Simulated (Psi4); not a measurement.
# Energy and gradient calculation, with input and output: Cl2

The run: energy and gradient calculation of Cl2, SMILES ClCl. Method and program: r2SCAN/def2-TZVP, RKS (Psi4 1.11).

The geometry comes from this level: GFN2-xTB.

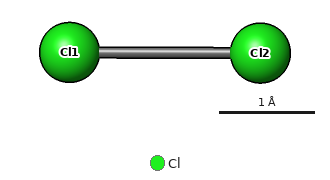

Figure 1. The input geometry (ball-and-stick view, seen on its broad side; atoms are numbered from 1 in the order of the input).

The input (job.py)
```python
import psi4

psi4.set_memory('1600 MB')
psi4.set_num_threads(1)
psi4.core.set_output_file('output.dat', False)

molecule = psi4.geometry("""
Cl     0.859850    -0.286310     0.440860
Cl    -0.859850     0.286310    -0.440860
units angstrom
symmetry c1
""")

options = {'basis': 'def2-TZVP', 'scf_type': 'df', 'scf_initial_accelerator': 'ediis'}
psi4.set_options(options)

E, wfn = psi4.gradient("r2scan", return_wfn=True)
print('gradient / Eh bohr^-1')
print(E.np.round(6))
print(f'energy = {wfn.energy():.10f} Eh')
```

Machine: 1 thread of Intel Xeon (Sapphire Rapids), 16 GiB of memory available, shared host.

Run as:
```bash
python job.py
```

Output
```
gradient() will perform analytic gradient computation.

   => Loading Basis Set <=

    Name: DEF2-TZVP
    Role: ORBITAL
    Keyword: BASIS

         ---------------------------------------------------------
                                   SCF
                              RKS Reference
                        1 Threads,   1525 MiB Core
         ---------------------------------------------------------

  ==> Geometry <==

    Molecular point group: c1
    Full point group: D_inf_h

    Geometry (in Angstrom), charge = 0, multiplicity = 1:

       Center              X                  Y                   Z               Mass
    ------------   -----------------  -----------------  -----------------  -----------------
         CL           1.007806022109     0.000000000000     0.000000000000    34.968852682000
         CL          -1.007806022109    -0.000000000000    -0.000000000000    34.968852682000

  Running in c1 symmetry.

  Rotational constants: A = ************  B =      0.23732  C =      0.23732 [cm^-1]
  Rotational constants: A = ************  B =   7114.62349  C =   7114.62349 [MHz]
  Nuclear repulsion =   75.873834115185900

  Charge       = 0
  Multiplicity = 1
  Electrons    = 34
  Nalpha       = 17
  Nbeta        = 17

  ==> Algorithm <==

  SCF Algorithm Type is DF.
  DIIS enabled.
  MOM disabled.
  Fractional occupation disabled.
  Guess Type is SAD.
  Energy threshold   = 1.00e-08
  Density threshold  = 1.00e-08
  Integral threshold = 1.00e-12

  ==> Primary Basis <==

  Basis Set: DEF2-TZVP
    Blend: DEF2-TZVP
    Number of shells: 26
    Number of basis functions: 74
    Number of Cartesian functions: 84
    Spherical Harmonics?: true
    Max angular momentum: 3

  ==> DFT Potential <==

   => LibXC <=

    Version 7.1.2

   => Composite Functional: R2SCAN <=

    r2SCAN Meta-GGA XC Functional  (0.1021/acs.jpclett.0c02405)

    Deriv               =              1
    GGA                 =           TRUE
    Meta                =           TRUE

    Exchange Hybrid     =          FALSE
    MP2 Hybrid          =          FALSE

   => Exchange Functionals <=

    1.0000   XC_MGGA_X_R2SCAN

   => Correlation Functionals <=

    1.0000   XC_MGGA_C_R2SCAN

   => LibXC Density Thresholds  <==

    XC_MGGA_C_R2SCAN:  1.00E-15
    XC_MGGA_X_R2SCAN:  1.00E-11

   => Molecular Quadrature <=

    Radial Scheme          =       TREUTLER
    Pruning Scheme         =           NONE
    Nuclear Scheme         =       TREUTLER

    Blocking Scheme        =         OCTREE
    BS radius alpha        =              1
    Pruning alpha          =              1
    Radial Points          =             75
    Spherical Points       =            302
    Total Points           =          40682
    Total Blocks           =            382
    Max Points             =            250
    Max Functions          =             73
    Weights Tolerance      =       1.00E-15

   => Loading Basis Set <=

    Name: (DEF2-TZVP AUX)
    Role: JKFIT
    Keyword: DF_BASIS_SCF

  ==> Integral Setup <==

  DFHelper Memory: AOs need 0.012 GiB; user supplied 0.938 GiB.
  SCF_SUBTYPE=INCORE selected. In-core MEM_DF algorithm will be used.
  Using in-core AOs.

  ==> MemDFJK: Density-Fitted J/K Matrices <==

    J tasked:                   Yes
    K tasked:                    No
    wK tasked:                   No
    Memory [MiB]:               960
    Algorithm:                 Core
    Schwarz Cutoff:           1E-12
    Mask sparsity (%):       1.8627
    Fitting Condition:        1E-10

   => Auxiliary Basis Set <=

  Basis Set: (DEF2-TZVP AUX)
    Blend: DEF2-UNIVERSAL-JKFIT
    Number of shells: 76
    Number of basis functions: 256
    Number of Cartesian functions: 310
    Spherical Harmonics?: true
    Max angular momentum: 4

  Cached 100.0% of DFT collocation blocks in 0.179 [GiB].

  Minimum eigenvalue in the overlap matrix is 9.4750730183E-03.
  Reciprocal condition number of the overlap matrix is 2.6556452310E-03.
    Using symmetric orthogonalization.

  ==> Pre-Iterations <==

  SCF Guess: Superposition of Atomic Densities via on-the-fly atomic UHF (no occupation information).

   -------------------------
    Irrep   Nso     Nmo
   -------------------------
     A         74      74
   -------------------------
    Total      74      74
   -------------------------

  ==> Iterations <==

                           Total Energy        Delta E     RMS |[F,P]|

   @DF-RKS iter SAD:  -920.25203472934106   -9.20252e+02   0.00000e+00
   @DF-RKS iter   1:  -920.31094499860762   -5.89103e-02   4.29696e-03 DIIS/EDIIS
   @DF-RKS iter   2:  -920.32091380946861   -9.96881e-03   2.44706e-03 DIIS/EDIIS
   @DF-RKS iter   3:  -920.32777917490853   -6.86537e-03   3.18780e-04 DIIS/EDIIS
   @DF-RKS iter   4:  -920.32802631132176   -2.47136e-04   9.27400e-05 DIIS
   @DF-RKS iter   5:  -920.32804885666098   -2.25453e-05   5.05606e-06 DIIS
   @DF-RKS iter   6:  -920.32804891802220   -6.13612e-08   2.79181e-07 DIIS
   @DF-RKS iter   7:  -920.32804891819956   -1.77351e-10   2.93222e-08 DIIS
   @DF-RKS iter   8:  -920.32804891820217   -2.61480e-12   9.34002e-10 DIIS
  Energy and wave function converged.

  ==> Post-Iterations <==

   Electrons on quadrature grid:
      Ntotal   =   34.0000005142 ; deviation = 5.142e-07

    Orbital Energies [Eh]
    ---------------------

    Doubly Occupied:

       1A   -101.245102     2A   -101.245092     3A     -9.417630
       4A     -9.417628     5A     -7.165853     6A     -7.165731
       7A     -7.150696     8A     -7.150696     9A     -7.150689
      10A     -7.150689    11A     -0.892170    12A     -0.733604
      13A     -0.452988    14A     -0.378386    15A     -0.378386
      16A     -0.280265    17A     -0.280265

    Virtual:

      18A     -0.157745    19A      0.219608    20A      0.248571
      21A      0.248571    22A      0.297193    23A      0.328691
      24A      0.328691    25A      0.339368    26A      0.339368
      27A      0.376332    28A      0.376332    29A      0.420666
      30A      0.420676    31A      0.430111    32A      0.560242
      33A      0.605588    34A      0.606969    35A      0.606969
      36A      1.062993    37A      1.650254    38A      1.650260
      39A      1.714853    40A      1.714853    41A      1.733961
      42A      1.745135    43A      1.745155    44A      1.808275
      45A      1.808275    46A      1.820583    47A      1.820583
      48A      1.826124    49A      1.936654    50A      1.936672
      51A      2.049367    52A      2.049367    53A      2.088132
      54A      2.088132    55A      2.194160    56A      2.194160
      57A      2.203056    58A      2.205132    59A      2.222246
      60A      2.222258    61A      2.232828    62A      2.232828
      63A      2.313145    64A      2.749489    65A      2.749489
      66A      3.821927    67A     10.648847    68A     10.648847
      69A     10.729477    70A     10.729477    71A     10.780073
      72A     11.188098    73A     23.858993    74A     24.544114

    Final Occupation by Irrep:
              A
    DOCC [    17 ]
    NA   [    17 ]
    NB   [    17 ]

  @DF-RKS Final Energy:  -920.32804891820217

   => Energetics <=

    Nuclear Repulsion Energy =             75.8738341151859004
    One-Electron Energy =               -1421.3962368310394595
    Two-Electron Energy =                 481.6084600848274135
    DFT Exchange-Correlation Energy =     -56.4141062871759900
    Empirical Dispersion Energy =           0.0000000000000000
    VV10 Nonlocal Energy =                  0.0000000000000000
    Total Energy =                       -920.3280489182021711

Computation Completed

Properties will be evaluated at   0.000000,   0.000000,   0.000000 [a0]

Properties computed using the SCF density matrix

 Multipole Moments:

 ------------------------------------------------------------------------------------
     Multipole            Electronic (a.u.)      Nuclear  (a.u.)        Total (a.u.)
 ------------------------------------------------------------------------------------

 L = 1.  Multiply by 2.5417464519 to convert [e a0] to [Debye]
 Dipole X            :          0.0000000            0.0000000            0.0000000
 Dipole Y            :          0.0000000            0.0000000            0.0000000
 Dipole Z            :         -0.0000000            0.0000000           -0.0000000
 Magnitude           :                                                    0.0000000

 ------------------------------------------------------------------------------------

	total time  =          2 seconds =       0.03 minutes

         ------------------------------------------------------------
                                   SCF GRAD
         ------------------------------------------------------------

  ==> Geometry <==

    Molecular point group: c1
    Full point group: D_inf_h

    Geometry (in Angstrom), charge = 0, multiplicity = 1:

       Center              X                  Y                   Z               Mass
    ------------   -----------------  -----------------  -----------------  -----------------
         CL           1.007806022109     0.000000000000     0.000000000000    34.968852682000
         CL          -1.007806022109    -0.000000000000    -0.000000000000    34.968852682000

  Nuclear repulsion =   75.873834115185900

  ==> Basis Set <==

  Basis Set: DEF2-TZVP
    Blend: DEF2-TZVP
    Number of shells: 26
    Number of basis functions: 74
    Number of Cartesian functions: 84
    Spherical Harmonics?: true
    Max angular momentum: 3

  ==> DFJKGrad: Density-Fitted SCF Gradients <==

    Gradient:                    1
    J tasked:                  Yes
    K tasked:                   No
    wK tasked:                  No
    Integrals threads:           1
    Memory [MiB]:             1144
    Schwarz Cutoff:          1E-12
    Fitting Condition:       1E-10

   => Auxiliary Basis Set <=

  Basis Set: (DEF2-TZVP AUX)
    Blend: DEF2-UNIVERSAL-JKFIT
    Number of shells: 76
    Number of basis functions: 256
    Number of Cartesian functions: 310
    Spherical Harmonics?: true
    Max angular momentum: 4

  ==> DFT Potential <==

   => LibXC <=

    Version 7.1.2

   => Composite Functional: R2SCAN <=

    r2SCAN Meta-GGA XC Functional  (0.1021/acs.jpclett.0c02405)

    Deriv               =              1
    GGA                 =           TRUE
    Meta                =           TRUE

    Exchange Hybrid     =          FALSE
    MP2 Hybrid          =          FALSE

   => Exchange Functionals <=

    1.0000   XC_MGGA_X_R2SCAN

   => Correlation Functionals <=

    1.0000   XC_MGGA_C_R2SCAN

   => LibXC Density Thresholds  <==

    XC_MGGA_C_R2SCAN:  1.00E-15
    XC_MGGA_X_R2SCAN:  1.00E-11

   => Molecular Quadrature <=

    Radial Scheme          =       TREUTLER
    Pruning Scheme         =           NONE
    Nuclear Scheme         =       TREUTLER

    Blocking Scheme        =         OCTREE
    BS radius alpha        =              1
    Pruning alpha          =              1
    Radial Points          =             75
    Spherical Points       =            302
    Total Points           =          40682
    Total Blocks           =            382
    Max Points             =            250
    Max Functions          =             73
    Weights Tolerance      =       1.00E-15

  -Total Gradient:
     Atom            X                  Y                   Z
    ------   -----------------  -----------------  -----------------
       1        0.006246003385    -0.000000000000    -0.000000000000
       2       -0.006246003385    -0.000000000000     0.000000000000

	total time  =          0 seconds =       0.00 minutes
```

Standard output
```
gradient / Eh bohr^-1
[[ 0.006246 -0.       -0.      ]
 [-0.006246 -0.        0.      ]]
energy = -920.3280489182 Eh
```

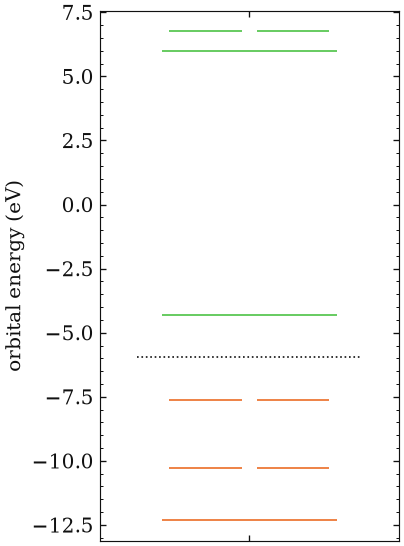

Figure 2. Orbital energies near the frontier; the dotted line parts filled from empty levels, and levels within 0.02 eV of each other stand side by side. Highest filled −7.63 eV, lowest empty −4.29 eV, 3.34 eV apart.

Results in brief

| quantity | value |
| --- | --- |
| outcome | converged |
| total energy | −920.328049 hartree |
| basis functions | 74 |
| largest force | 0.321 eV/Å |
| HOMO | −7.63 eV |
| LUMO | −4.29 eV |
| dipole moment | 0.00 D |
| wall time | 3.9 s |
| peak memory | 0.4 GiB |
